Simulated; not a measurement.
# Electron scattering at the Σ3 (111) boundary in fcc Au with Ti (substitutional), part 2 of 2

Wanted: what the Σ3 (111) boundary in fcc Au with Ti (substitutional) costs an interconnect.

unnamed code; plane-wave DFT, PBE, PAW files; relaxation of a bicrystal slab with its lowest layers held; PAW set soft_1 (the session's first sound run).

So far. Step 2 (Relaxing the bicrystal): The largest force component on a free atom ends at 0.018 eV/Å, under the tolerance of 0.03, after 6 steps.

## Step 3: Transmission across the boundary

This step: plane-wave DFT, PBE, PAW files; ballistic transport by layer matching (Landauer), zero bias; boundary relaxed in a short slab, bulk layers laid on; PAW set soft_1.

System of this step: Σ3 (111) boundary in fcc Au with Ti (substitutional). The cell holds 38 atoms: 37 Au and 1 Ti. Its edges and angles: a = 5.768 Å, b = 2.884 Å, c = 50.678 Å, α = 90.0°, β = 90.0°, γ = 120.0°. It derives from Au. Regions: lower grain, 16 atoms (16 Au); boundary, 10 atoms (9 Au and 1 Ti); upper grain, 12 atoms (12 Au). Vacuum lies along c.

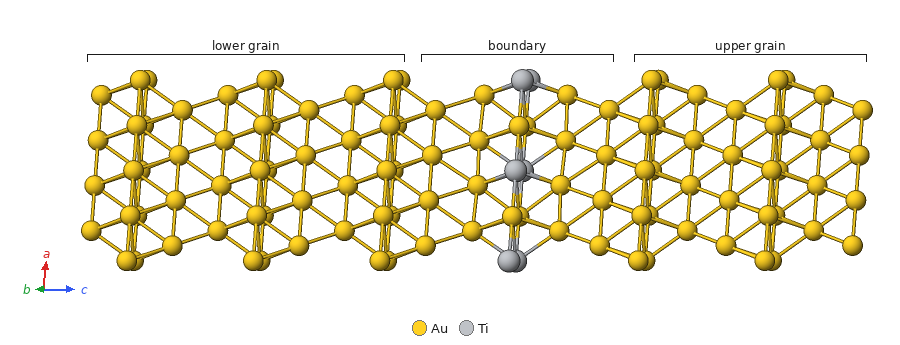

The cell of this step (gold yellow, titanium light grey). 2×1×1 cells are drawn. Some periodic images of atoms are drawn too.

input.yaml

```yaml
crystal:
  lattice:
    - [5.7675164608, 0.0, 0.0]
    - [-1.4418791152, 2.4974078859, 0.0]
    - [0.0, 0.0, 50.678486721]
  atoms:
    - { symbol: Au, position: [-1.6666666666, -6.6666666666, 0.078928955] }
    - { symbol: Au, position: [-1.1666666666, -6.6666666666, 0.078928955] }
    - { symbol: Au, position: [-1.5, -6.0, 0.1253900648] }
    - { symbol: Au, position: [-1.0, -6.0, 0.1253900648] }
    - { symbol: Au, position: [-1.3333333333, -5.3333333333, 0.1718511746] }
    - { symbol: Au, position: [-0.8333333333, -5.3333333333, 0.1718511746] }
    - { symbol: Au, position: [-1.1666666666, -4.6666666666, 0.2183122844] }
    - { symbol: Au, position: [-0.6666666666, -4.6666666666, 0.2183122844] }
    - { symbol: Au, position: [-1.0, -4.0, 0.2647733942] }
    - { symbol: Au, position: [-0.5, -4.0, 0.2647733942] }
    - { symbol: Au, position: [-0.8333333333, -3.3333333333, 0.311234504] }
    - { symbol: Au, position: [-0.3333333333, -3.3333333333, 0.311234504] }
    - { symbol: Au, position: [-0.6666666666, -2.6666666666, 0.3576956138] }
    - { symbol: Au, position: [-0.1666666666, -2.6666666666, 0.3576956138] }
    - { symbol: Au, position: [-0.5, -2.0, 0.4041567235] }
    - { symbol: Au, position: [0.0, -2.0, 0.4041567235] }
    - { symbol: Au, position: [0.6666666667, 0.6666666667, 0.4506178333] }
    - { symbol: Au, position: [0.1666666667, 0.6666666667, 0.4506178333] }
    - { symbol: Au, position: [0.8362815053, 0.3362815053, 0.5005931864] }
    - { symbol: Au, position: [0.3290678117, 0.3290678117, 0.4986401268] }
    - { symbol: Ti, position: [-0.0030181679, -0.0030181679, 0.5463502044] }
    - { symbol: Au, position: [0.4904946624, -0.0095053376, 0.54629675] }
    - { symbol: Au, position: [0.8360509211, 0.3360509211, 0.5922173497] }
    - { symbol: Au, position: [0.3288982729, 0.3288982729, 0.5941815763] }
    - { symbol: Au, position: [0.6689261608, 0.6689261608, 0.6420620602] }
    - { symbol: Au, position: [0.1676466429, 0.6676466429, 0.6425467123] }
    - { symbol: Au, position: [-0.4983802648, -1.9983802648, 0.688765496] }
    - { symbol: Au, position: [0.0016197352, -1.9983802648, 0.688765496] }
    - { symbol: Au, position: [-0.6650469315, -2.6650469315, 0.7352266058] }
    - { symbol: Au, position: [-0.1650469315, -2.6650469315, 0.7352266058] }
    - { symbol: Au, position: [-0.8317135982, -3.3317135982, 0.7816877156] }
    - { symbol: Au, position: [-0.3317135982, -3.3317135982, 0.7816877156] }
    - { symbol: Au, position: [-0.9983802648, -3.9983802648, 0.8281488254] }
    - { symbol: Au, position: [-0.4983802648, -3.9983802648, 0.8281488254] }
    - { symbol: Au, position: [-1.1650469315, -4.6650469315, 0.8746099352] }
    - { symbol: Au, position: [-0.6650469315, -4.6650469315, 0.8746099352] }
    - { symbol: Au, position: [-1.3317135982, -5.3317135982, 0.921071045] }
    - { symbol: Au, position: [-0.8317135982, -5.3317135982, 0.921071045] }
kpoints:
  mp_grid: { grid: [10, 10, 1] }
hamiltonian:
  xc: pbe
  pseudopotentials: { kind: paw, paw: { folder: soft_1 } }
scf:
  occupations: { method: fermi_dirac, width: 0.1 }
output:
  transmission:
    leads: [[10, 12], [28, 30]]
    kmesh: [26, 26]
    e_range: [-0.1, 0.1]
    de: 0.05
  write_potential: true
  write_density: true
  volumetric_format: npy
  elf: true
```

Started as:

```
dft run input.yaml --threads 4 --pin off --max-ram 15360MiB --backend cpu --events-out ev --progress --plain --runs-dir out
```

Numbers of over 12 decimals in the logs are rounded to 6 here.

Output:

```text
[...]
Crystal: 38 atoms, lattice volume = 729.965 Å³
Basis set: ecut = 420 eV, 14333 PW (Γ)
Bands: 429, of which v1, the nominal top of the filled ones, is band 358 counted from 1 (357 counted from 0)
Symmetry: 2 space group operations
[...]
k-points: 36 of 100 (time reversal used)
[...]
SCF iter   1: F=—  HF=-489108.242161 eV  |F-HF|=—  |Δ(HF+E_count)|=         —  Δρ=9.97e-2  dr2=6.15e2  ethr=3.10e-3  ⟨swp⟩=5.0  Hψ=47464  notcnv=0  defer=1406
[...]
SCF iter  11: F=-489093.369805 eV  HF=-489093.369805 eV  |F-HF|=4.21e-8  |Δ(HF+E_count)|=  8.15e-10  Δρ=2.68e-6  dr2=7.39e-8  ethr=1.40e-11  ⟨swp⟩=11.3  Hψ=80555  notcnv=0
SCF 1 converged in 11 iterations: F = -489093.369805 eV  dr2 = 7.39e-8
[...]
transmission: 748 of 7448 steps passed
transmission: 1492 of 7448 steps passed
[...]
transmission: 7448 of 7448 steps passed
WARN: The output density's exchange-correlation potential varies sharply where the density is thin. Do not read a vacuum level from v_tot or v_xc, or from such a field of the output density. On a cell that repeats whose density bears no net charge and no dipole along the vacuum's axis use v_es (v_loc + v_h of the components); under efield.dipole_correction with no amplitude use v_es + v_field, which holds any externa [...]
SCF converged after 11 iterations
Free energy (F): -489093.369805 eV
[...]
Internal energy: -489092.902967 eV  (E = F + TS)
E sigma→0 (E₀):  -489093.136386 eV
Entropy (-TS):   -0.466838 eV (-12.285 meV/atom)
Fermi energy:    17.527396 eV
[...]
--- Band table (eV; the first three rows and the last of 36) ---
  k-point 0: bands = [... 354 lower, 16.2349, 16.4766, 16.8290, 16.9492, 17.1093, 17.1761, 17.1842, 17.3862, ... 67 higher]
  k-point 1: bands = [... 354 lower, 16.9306, 17.1354, 17.1649, 17.2745, 17.3260, 17.3963, 17.5007, 17.5855, ... 67 higher]
  k-point 2: bands = [... 354 lower, 17.2727, 17.3395, 17.3808, 17.4369, 17.4958, 17.6125, 17.7152, 17.8243, ... 67 higher]
  k-point 35: bands = [... 354 lower, 17.9917, 18.0917, 18.2026, 18.3332, 18.4085, 18.5966, 18.6743, 18.9307, ... 67 higher]
--- Transmission ---
  basis      : 125 plane waves across, 38 finite elements along
  points     : 196, standing for a mesh of 26 x 26
  energies   : 5 from -0.100000 to 0.100000 eV about the Fermi level, 0.050000 eV apart; the leads are filled to 0.000000 eV, and channels, transmission and decay are at 0.000000 eV
  crystal 0  : Au2, at the sites [10, 12], period 2.3546 Å, over 21.19 Å; its Hamiltonian steps by up to 6.4 meV
    offset         : up to 0.0000 Å between an atom of the period and one for which it stands
    channels       : 1.602071e0 a spin
    conductance    : none, the energies end too early or step too widely for 300 K: set another output.transmission.e_range or a lower de, or, where they end at an eighth of basis.ecutwfc, a higher one
[...]
channels       : 1.602071e0 a spin
[...]
junction   : crystal 0 to crystal 1, 13.90 to 39.14 Å
    transmission   : 7.887957e-1 a spin
[...]
```

Wall time 24 min (4 threads of Arm Neoverse V1, shared host); peak memory 13 GiB; 1.5 h of CPU time.

The column dr2 measures how far the density is from self-consistency, as an energy; F and HF (Harris–Foulkes) agree once it is small.

This step gave:

```
free energy                                    : -489093.3698 eV
energy at zero smearing                        : -489093.1364 eV
Fermi energy                                   : 17.53 eV
cell area                                      : 14.40 Å²
transmission per spin nearest the Fermi level  : 0.7888
open channels per spin nearest the Fermi level : 1.602
open channels per spin, upper lead             : 1.602
step of the lead's potential                   : 6.4 meV
step of the upper lead's potential             : 19.1 meV
```

Per spin. Table of transmission, zone mean by energy, zero at the Fermi level:

```tsv
energy (eV)	transmission, zone mean
-0.1000	0.761
-0.0500	0.780
0.0000	0.789
0.0500	0.796
0.1000	0.798
```

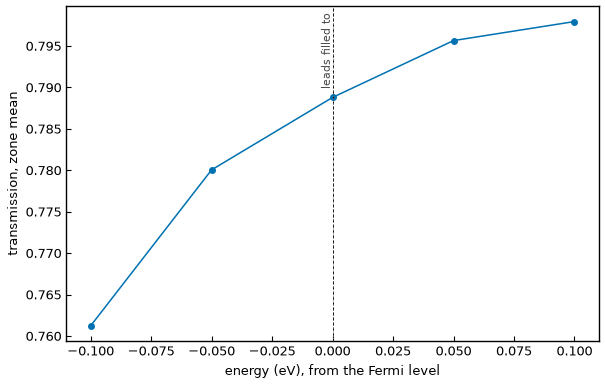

Transmission, zone mean against energy.

Per spin. Table of open channels, zone mean by energy, zero at the Fermi level:

```tsv
energy (eV)	lead	upper lead
-0.1000	1.57	1.57
-0.0500	1.56	1.57
0.0000	1.60	1.60
0.0500	1.61	1.61
0.1000	1.60	1.60
```

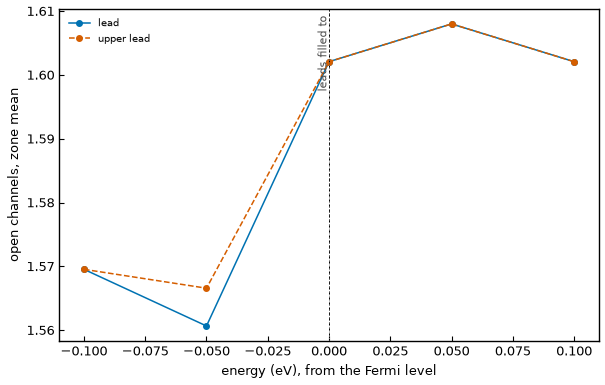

Open channels, zone mean, plotted against energy.

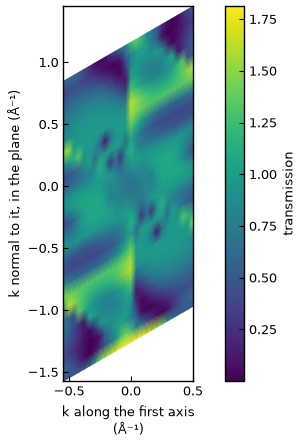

Transmission over k1 and k2. At 0.0000 eV from the Fermi level.

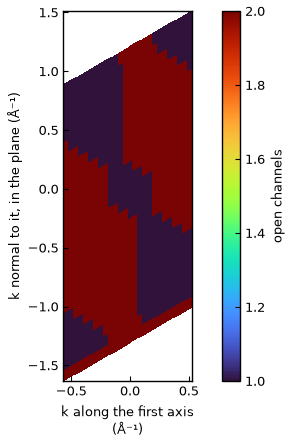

Open channels over k1 and k2. At 0.0000 eV from the Fermi level.

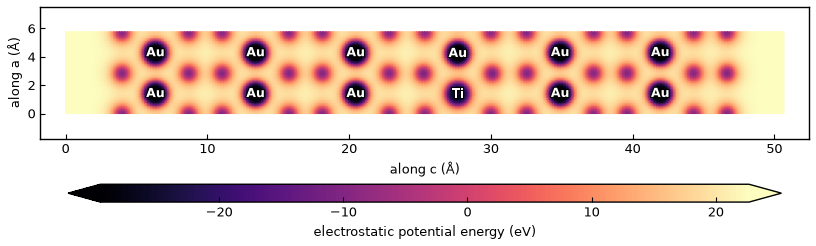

Electrostatic potential energy in the ca plane at fractional y = 0.000, with atoms of Au and Ti within 0.2 Å of it. With pseudopotentials it is smooth inside the atoms' cores, unlike the true potential. The map starts off the cell's origin, so that atoms lie inside it.

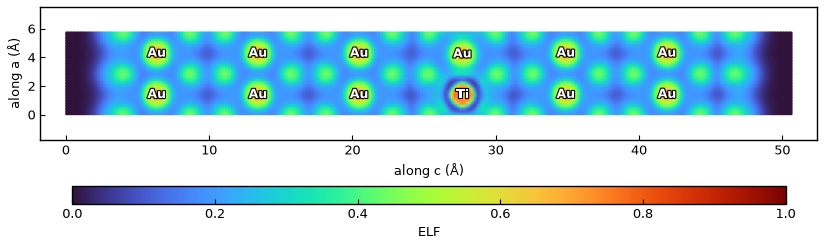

ELF in the ca plane at fractional y = 0.000, with atoms of Au and Ti within 0.2 Å of it. It is the smooth field of the valence electrons, not physical close to the nuclei. The map starts off the cell's origin, so that atoms lie inside it.

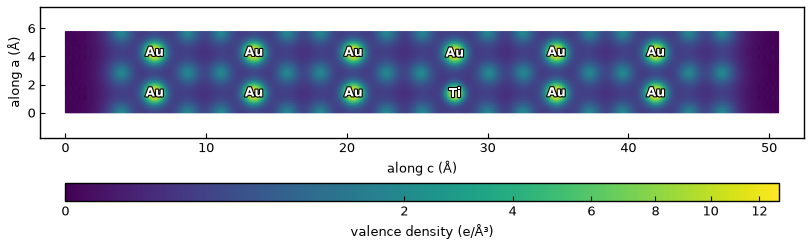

Valence density in the ca plane at fractional y = 0.000, with atoms of Au and Ti within 0.2 Å of it. It is the smooth field of the valence electrons, not physical close to the nuclei. The map starts off the cell's origin, so that atoms lie inside it. The colour scale is stretched toward low values.

Over the solved energies the transmission per spin lies between 0.761 and 0.798, out of 1.59 channels of the lead on average (up to 1.61).

## Step 4: Specific resistance

This step: plane-wave DFT, PBE, PAW files; ballistic transport by layer matching (Landauer), zero bias; specific resistance of the boundary; PAW set soft_1.

This step gave:

```yaml
area_resistance: 1.199 fΩ m²
t_over_the_leads_mean_channel_count: 0.4938
```

Averaged over the energies near the Fermi level, 49.4 % of the channels pass, which makes 1.20 fΩ m².

By hand, with T and the leads' channels N averaged over the energies near the Fermi level: RA = A (h/2e²)(1/T − ½[1/N₁ + 1/N₂]) = 14.40×10⁻²⁰ m² × 12 906 Ω × (1/0.7847 − ½[1/1.588 + 1/1.590]) = 1.20 fΩ m².

## Step 5: Summary of results

| Quantity | Value |
| --- | --- |
| specific resistance of the boundary | 1.20 fΩ m² |
| share of channels that pass | 0.494 |

In words: The boundary has a specific resistance of 1.2 fΩ m². The boundary reflects 51 % of the channels; 1.2 fΩ m² is 12×10⁻¹² Ω·cm². That equals the resistance of 53 nm of bulk Au at 300 K (measured 2.271 µΩ cm, CRC Handbook of Chemistry and Physics, 84th ed., 2003, Electrical Resistivity of Pure Metals). One Ti in 14.4 Å² of boundary is a high coverage. One starting structure was relaxed; another shift or atom count at the boundary may lie lower. Spin-orbit coupling is left out, which matters for Au.

[Logs are printed without paths, hosts, clocks, repeated set-up lines and the standing remarks that a program may print on its own settings, such as how far it seeks lower states.]

[Hosts, paths, dates, database ids (printed as entryN), source tags and the programs' standing remarks are cut or masked in the printed files.]
